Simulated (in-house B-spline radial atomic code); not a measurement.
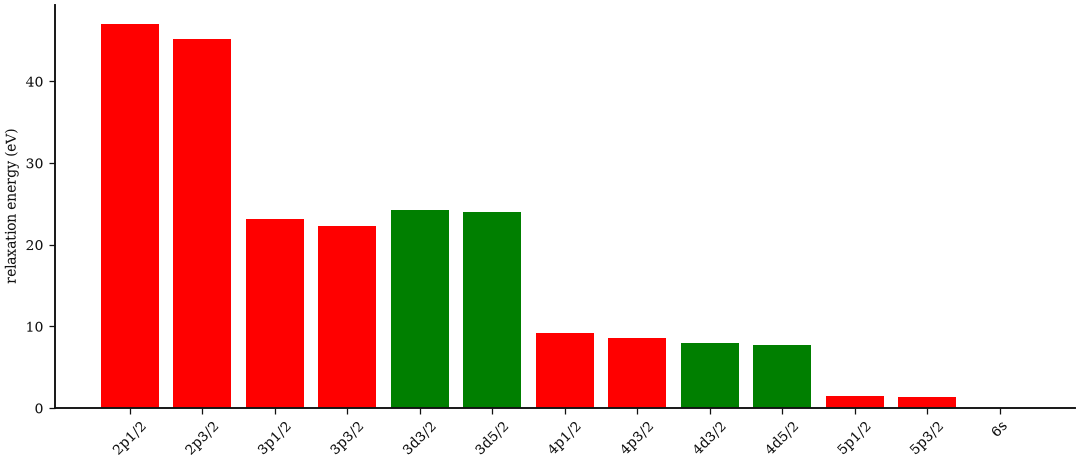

The Pm⁺ ion; electrons: [Xe] 4f5 6s1 (open shells shared over both j by 2j + 1). All numbers are computed, not measured: Dirac-Hartree-Fock, average of configuration, Fermi nucleus, basis-set limit (an in-house B-spline radial code). One electron is taken from each of the shells shown in turn, and the ion is relaxed; bars are coloured by l. The plot shows the relaxation energy, Koopmans' value −ε less the difference of self-consistent energies.

> Read the relaxation energies.

Among the shells shown the largest bar is that of 2p1/2. 2p1/2: −ε = 7092 eV, relaxed 7045 eV, relaxation 47.0 eV; 2p3/2: −ε = 6530 eV, relaxed 6485 eV, relaxation 45.1 eV; 3p1/2: −ε = 1511 eV, relaxed 1488 eV, relaxation 23.2 eV; 3p3/2: −ε = 1396 eV, relaxed 1373 eV, relaxation 22.3 eV; 3d3/2: −ε = 1089 eV, relaxed 1065 eV, relaxation 24.3 eV; 3d5/2: −ε = 1064 eV, relaxed 1040 eV, relaxation 24.0 eV; 4p1/2: −ε = 292.1 eV, relaxed 282.9 eV, relaxation 9.16 eV; 4p3/2: −ε = 266.7 eV, relaxed 258.1 eV, relaxation 8.62 eV.

Time and hardware: 14 timed runs behind this took 1.5 to 1.8 s of wall time each (median 1.5 s), on one thread (processor not recorded).
